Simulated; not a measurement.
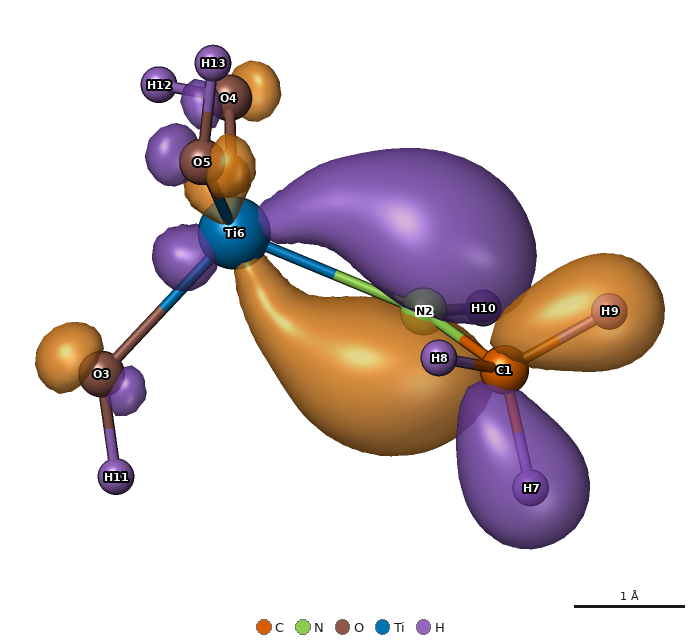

Figure. CH$_{7}$NO$_{3}$Ti. The HOMO at ±0.15 Å⁻³ᐟ² (orange and purple are the two phases), seen at an oblique angle.

Geometry: PBE0-D4/def2-SVP.

Theory: isolated molecule in a Gaussian basis; Kohn-Sham density functional theory, functional PBE0.

```xyz
13

C     1.1718   -1.5585    0.4031
N     0.6787   -0.5273   -0.4723
O    -2.2408    0.1919   -0.5420
O    -0.1881    2.2091   -1.0996
O    -0.5416    1.0656    1.6690
Ti   -0.6013    0.7796   -0.1043
H     0.9452   -2.5786    0.0375
H     0.7064   -1.4547    1.3954
H     2.2666   -1.4996    0.5514
H     1.1538   -0.5014   -1.3725
H    -2.5102   -0.6427   -0.9333
H    -0.7479    2.7359   -1.6767
H    -0.0721    1.7460    2.1592
```

What is the character of this orbital?

Answer. Its weight (Hirshfeld) is mainly on N2 (about 55 %), Ti6 (about 15 %) and C1 (about 10 %). Its energy is −6.89 eV.

The run behind this (13 atoms in its input) needed 12 s (wall time) on 2 threads of Arm Neoverse V1. The host was shared with other jobs. The program was a development build.
